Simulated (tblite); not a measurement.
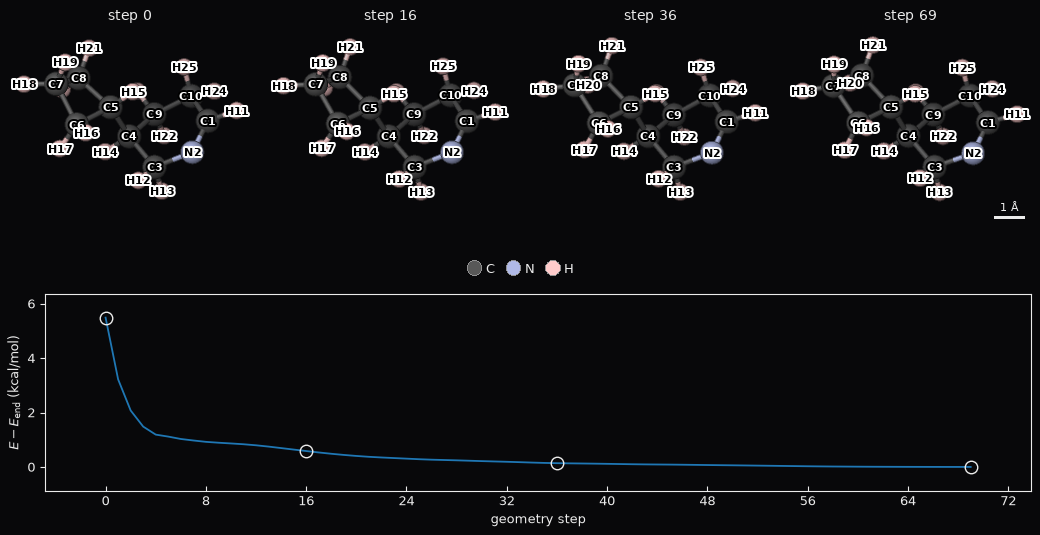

Frames of a relaxation of C$_{9}$H$_{15}$N, marked on the history of the run. A ball-and-stick model, seen at a tilt.

The calculation used GFN2-xTB geometry optimisation, gas phase in tblite. 

> What happens along the run?

Over 69 geometry steps the energy falls by 5.48 kcal/mol. The atom that moves furthest after the best rigid fit is an H atom (0.40 Å). By element the largest moves are H 0.40 Å, C 0.17 Å, N 0.12 Å. Among the contacts that change: C–N 1.291 → 1.254 Å, C–N 1.469 → 1.437 Å, C–H 1.111 → 1.086 Å, C–C 1.511 → 1.535 Å. Bond angles that change, for instance: C–C–C 86.1° → 89.1°, C–C–H 112.7° → 109.7°, C–C–H 115.3° → 112.6°. From step 0 to 16: an H atom moves most (0.11 Å), energy −4.90 kcal/mol. From step 16 to 36: an H atom moves most (0.18 Å), energy −0.45 kcal/mol. From step 36 to 69: H atoms move most (0.16 Å), energy −0.14 kcal/mol.

| step | E − E(0), kcal/mol |
| --- | --- |
| 0 | 0.00 |
| 1 | -2.27 |
| 2 | -3.41 |
| 3 | -4.00 |
| 4 | -4.30 |
| 5 | -4.37 |
| 6 | -4.46 |
| 7 | -4.51 |
| 8 | -4.56 |
| 9 | -4.59 |
| 10 | -4.62 |
| 13 | -4.74 |
| 16 | -4.90 |
| 19 | -5.04 |
| 22 | -5.14 |
| 26 | -5.22 |
| 29 | -5.26 |
| 32 | -5.30 |
| 35 | -5.34 |
| 38 | -5.36 |
| 41 | -5.38 |
| 44 | -5.39 |
| 47 | -5.41 |
| 50 | -5.42 |
| 53 | -5.44 |
| 57 | -5.46 |
| 60 | -5.47 |
| 63 | -5.48 |
| 66 | -5.48 |
| 69 | -5.48 |

The GFN2-xTB geometry optimisation behind this (25 atoms in its input) needed 0.71 s of wall time on one thread of AMD EPYC 7R13, with a peak memory of 0.18 GiB. The host was shared with other jobs.
